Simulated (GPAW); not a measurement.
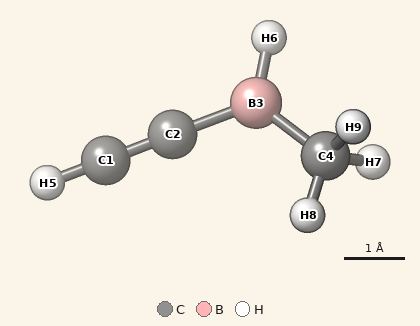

Fig. 1: The structure (ball-and-stick view, seen at a tilt; atoms are numbered from 1 in the order of the input). Bond lengths as drawn: B–C 1.50 to 1.57 Å, B–H 1.17 Å, C–C 1.21 Å and C–H 1.05 to 1.09 Å.

# Run report: C$_{3}$H$_{5}$B, atomisation calculation

C$_{3}$H$_{5}$B, SMILES C#CBC, computed with PBE/plane waves, RKS, scalar-relativistic datasets (GPAW 26.7.0).

The geometry comes from this level: GFN2-xTB.

### The program's output
```
__  _  _
 | _ |_)|_||  |
 |__||  | ||/\| - 26.7.0

units:  Angstrom and eV
cores:  1
OpenMP: False

Versions:
  Python: 3.12.14
  ASE:    3.29.0
  Numpy:  2.5.5
  Scipy:  1.18.1
  Libxc:  7.0.0

Input parameters:
  mode=PW(ecut=400),
  maxiter=100,
  symmetry=Symmetry(point_group=False, time_reversal=False),
  xc=XC(name='PBE')

Diagonalizing LCAO Hamiltonian
Converting LCAO to pw mode
         .----------------------------.
        /|                            |
       / |                            |
      /  |                            |
     /   |                            |
    /    |                            |
   /     |                            |
  /      |                            |
 *       |                            |
 |       |                            |
 |       |       H     H              |
 |       |           B                |
 |       |     H CH  C                |
 |       |           C                |
 |       |           H                |
 |       |                            |
 |       |                            |
 |       .----------------------------.
 |      /                            /
 |     /                            /
 |    /                            /
 |   /                            /
 |  /                            /
 | /                            /
 |/                            /
 *----------------------------*

Atoms  # Å, Bohr magnetons
|   | symbol |        x |        y |        z |    initial magnetic moments |
|---|--------|----------|----------|----------|-----------------------------|
| 0 |      C | 6.020680 | 7.974360 | 5.393160 | ( 0.0000,  0.0000,  0.0000) |
| 1 |      C | 6.165820 | 7.356150 | 6.418720 | ( 0.0000,  0.0000,  0.0000) |
| 2 |      B | 6.344180 | 6.572300 | 7.688560 | ( 0.0000,  0.0000,  0.0000) |
| 3 |      C | 5.312130 | 5.456410 | 8.095930 | ( 0.0000,  0.0000,  0.0000) |
| 4 |      H | 5.902340 | 8.517700 | 4.500000 | ( 0.0000,  0.0000,  0.0000) |
| 5 |      H | 7.265100 | 6.804550 | 8.377850 | ( 0.0000,  0.0000,  0.0000) |
| 6 |      H | 5.819440 | 4.500000 | 8.222940 | ( 0.0000,  0.0000,  0.0000) |
| 7 |      H | 4.500000 | 5.313760 | 7.387700 | ( 0.0000,  0.0000,  0.0000) |
| 8 |      H | 4.874180 | 5.687070 | 9.067500 | ( 0.0000,  0.0000,  0.0000) |

Unit cell  # Å
| periodic |         x |         y |         z |   lengths |    angles |
|----------|-----------|-----------|-----------|-----------|-----------|
|       no | 11.765100 |  0.000000 |  0.000000 | 11.765100 | 90.000000 |
|       no |  0.000000 | 13.017700 |  0.000000 | 13.017700 | 90.000000 |
|       no |  0.000000 |  0.000000 | 13.567500 | 13.567500 | 90.000000 |

Number of symmetries: 1
Symmetry operations  # r_c * U_cc + t_c -> r_c
|   | kind |            matrix            |
|---|------|------------------------------|
| 0 |  E   |  1, 0, 0,  0, 1, 0,  0, 0, 1 |

BZ-sampling:
  Number of BZ points: 1
  Number of IBZ points: 1

  Monkhorst-Pack size: [1, 1, 1]
  Monkhorst-Pack shift: [0, 0, 0]

K-points  # in reciprocal-cell coordinates
|   |                                coordinates |     weight |
|---|--------------------------------------------|------------|
| 0 | (  0.00000000,   0.00000000,   0.00000000) | 1.00000000 |

Plane wave coefficients: 18895
Cutoff: 400.0 eV

Spin-components: 1 (collinear spins)
Bands:           16
Projectors:      35
Spin-degeneracy: 2
Datatype:        float64

  Storage: CPU
  Wave functions: 4_837_120 bytes (4_837_120 per core)
  Projectors: 9_371_920 bytes (9_371_920 per core)

Parallelization:
  kpt:    1
  domain: 1
  band:   1

Density:
  Valence electrons: 20.0
  Components: 1
  Grid points: [56 63 63]
  Charge: 0.0  # |e|

Potential:
  Grid points: [56 63 63]

species:
  C:
    name:    Carbon
    Z:       6.0
    valence: 4
    core:    2
    charge:  0.0  # [|e|]
    file:    C.PBE.gz
    compensation charges:
      type: gauss
      rc: 0.20  # [Å]
      lmax: 2
    cutoffs:
      filter: 1.14  # [Å]
      core: 1.14  # [Å]
    projectors
    | kind |    occ | energy [eV] | rcut [Å] |
    |------|--------|-------------|----------|
    |   2s |  2.000 |     -13.751 |    0.635 |
    |   2p |  2.000 |      -5.284 |    0.635 |
    |    s |        |      13.461 |    0.635 |
    |    p |        |      21.927 |    0.635 |
    |    d |        |       0.000 |    0.635 |

    Using partial waves for C as LCAO basis

  B:
    name:    Boron
    Z:       5.0
    valence: 3
    core:    2
    charge:  0.0  # [|e|]
    file:    B.PBE.gz
    compensation charges:
      type: gauss
      rc: 0.20  # [Å]
      lmax: 2
    cutoffs:
      filter: 1.14  # [Å]
      core: 1.38  # [Å]
    projectors
    | kind |    occ | energy [eV] | rcut [Å] |
    |------|--------|-------------|----------|
    |   2s |  2.000 |      -9.443 |    0.635 |
    |   2p |  1.000 |      -3.606 |    0.635 |
    |    s |        |      17.768 |    0.635 |
    |    p |        |      23.605 |    0.635 |
    |    d |        |       0.000 |    0.635 |

    Using partial waves for B as LCAO basis

  H:
    name:    Hydrogen
    Z:       1.0
    valence: 1
    core:    0
    charge:  0.0  # [|e|]
    file:    H.PBE.gz
    compensation charges:
      type: gauss
      rc: 0.15  # [Å]
      lmax: 2
    cutoffs:
      filter: 0.85  # [Å]
      core: 0.53  # [Å]
    projectors
    | kind |    occ | energy [eV] | rcut [Å] |
    |------|--------|-------------|----------|
    |   1s |  1.000 |      -6.494 |    0.476 |
    |    s |        |      20.717 |    0.476 |
    |    p |        |       0.000 |    0.476 |

    Using partial waves for H as LCAO basis

Reference energy: -3814.824725  # eV

eigensolver:
  PPCG
  Converge bands: occupied
  niter=2

density mixing:
  MSR1-Mixer
  Pratt-step length: 0.05
  Maximum mixing coefficient: 0.75
  Old densities: 10
  SVD Regularization: 0.005
  Good broyden scale: 1.0
  Trust region scale: 1.0
  Backstep threshold: 4.0
  History deletion threshold: 6.0
  Fourier metric: weight=20.0, sigma=0.015

occupation numbers:
  # Zero width

poisson solver:
  ecut: 3200.0  # eV

xc functional:
  name: PBE with 2 nearest neighbor stencil

Initialization done in: 5.858 s

convergence criteria:
- Maximum [total energy] change in last 3 cyles: 0.0005 eV / valence electron
- Maximum integral of absolute [dens]ity change: 0.0001 electrons / valence electron
- Maximum integral of absolute [eigenst]ate change: 4e-08 eV^2 / valence electron
maximum number of iterations: 100

SCF iterations
|iter     |     time |      energy | eigst |  dens |
|---------|----------|-------------|-------|-------|
|iter:   1| 00:00:07 |  -55.555068 | +0.79 |       |
|iter:   2| 00:00:11 |  -54.566368 | -0.84 | -0.53 |
|iter:   3| 00:00:15 |  -49.508531 | -0.25 | -0.57 |
|iter:   4| 00:00:19 |  -49.438442 | -1.13 | -1.18 |
|iter:   5| 00:00:23 |  -49.273505 | -1.70 | -1.30 |
|iter:   6| 00:00:27 |  -49.262869 | -2.77 | -1.67 |
|iter:   7| 00:00:31 |  -49.263215 | -4.03 | -2.37 |
|iter:   8| 00:00:36 |  -49.263250c| -5.35 | -2.87 |
|iter:   9| 00:00:40 |  -49.263255c| -6.03 | -3.35 |
|iter:  10| 00:00:44 |  -49.263255c| -7.28 | -4.02c|
|iter:  11| 00:00:48 |  -49.263255c| -7.55c| -4.53c|

Converged in 11 steps
SCF loop duration: 41.679 s (3.789 s/step)
Energy contributions relative to reference atoms: (reference = -3814.824725)

Energy contributions:
  Kinetic:          50.089777
  Coulomb:         -54.395072
  Zero:              0.021033
  External:          0.000000
  Xc:              -44.978992
  Entropy:           0.000000
  Spinorbit:         0.000000
  ----------------------------
  Free energy:     -49.263255
  Extrapolated:    -49.263255

dipole moment: (-0.090485, -0.010184, -0.088559)  # |e|*Ang

Fermi level: -4.594
Eigenvalues  # (at kpt = [0.000, 0.000, 0.000])
| band index |      eig [eV] | occ [0-2] |
|------------|---------------|-----------|
|          0 |       -18.541 |     2.000 |
|        ... |               |           |
|          2 |       -13.858 |     2.000 |
|          3 |       -12.181 |     2.000 |
|          4 |       -10.167 |     2.000 |
|          5 |        -9.635 |     2.000 |
|          6 |        -8.537 |     2.000 |
|          7 |        -8.183 |     2.000 |
|          8 |        -7.324 |     2.000 |
|          9 |        -6.508 |     2.000 |
|         10 |        -2.679 |     0.000 |
|         11 |        -0.428 |     0.000 |
|         12 |        -0.034 |     0.000 |
|         13 |         0.320 |     0.000 |
|         14 |         0.505 |     0.000 |
|         15 |         0.602 |     0.000 |

Gap: 3.829 eV
Transition (v -> c):
  (s=0, k=0, n=9, [0.00, 0.00, 0.00]) -> (s=0, k=0, n=10, [0.00, 0.00, 0.00])
No difference between direct/indirect transitions
vacuum-level: 0.201  # V
PBE                                 39.447 eV
```

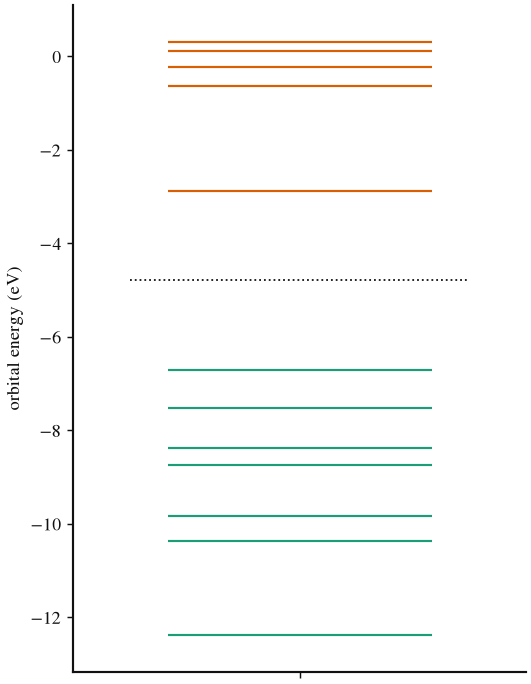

Fig. 2: Orbital energies near the frontier; the dotted line parts filled from empty levels, and levels within 0.02 eV of each other stand side by side. Highest filled −6.71 eV, lowest empty −2.88 eV, 3.83 eV apart.

The run was set up as follows.

### Input file (calc.py)
```python
from ase import Atoms
from gpaw import GPAW, PW

# Set up the molecule
molecule = Atoms(['C', 'C', 'B', 'C', 'H', 'H', 'H', 'H', 'H'],
    positions=[[  0.220250,   1.509660,  -1.845990],
               [  0.365390,   0.891450,  -0.820430],
               [  0.543750,   0.107600,   0.449410],
               [ -0.488300,  -1.008290,   0.856780],
               [  0.101910,   2.053000,  -2.739150],
               [  1.464670,   0.339850,   1.138700],
               [  0.019010,  -1.964700,   0.983790],
               [ -1.300430,  -1.150940,   0.148550],
               [ -0.926250,  -0.777630,   1.828350]])
molecule.center(vacuum=4.5)

# DFT calculator
gpaw_calc = GPAW(mode={'name': 'pw', 'ecut': 400},
                 xc='PBE',
                 maxiter=100,
                 symmetry='off',
                 txt='-')
molecule.calc = gpaw_calc

e = molecule.get_potential_energy()
e_mol = {'PBE': e}

# Free atoms in the same box, Hund's rule
e_atom = {}
for symbol in sorted(set(molecule.symbols)):
    atom = Atoms(symbol, cell=molecule.cell, pbc=molecule.pbc)
    atom.center()
    atom.calc = GPAW(mode=PW(400),
                     xc='PBE',
                     maxiter=150,
                     symmetry='off',
                     hund=True,
                     txt=f'{symbol}_atom.txt')
    e = atom.get_potential_energy()
    e_atom[symbol] = {'PBE': e}

atomisation = {xc: sum(e_atom[x][xc] for x in molecule.symbols) - e_mol[xc] for xc in e_mol}
for xc, de in atomisation.items():
    print(f'{xc:32} {de:9.3f} eV')
```

Launch command:
```bash
OMP_NUM_THREADS=1 python calc.py
```

### Key numbers

| quantity | value |
| --- | --- |
| outcome | converged |
| energy relative to the program's reference atoms | −49.2633 eV |
| atomisation energy | 39.447 eV |
| HOMO | −6.71 eV |
| LUMO | −2.88 eV |
| dipole moment | 0.61 D |
| hardware | 1 thread of Intel Xeon @ 2.50GHz (Skylake/Cascade Lake), 189 GiB of memory available, shared host |
| wall time | 2.2 min |
| peak memory | 1.2 GiB |
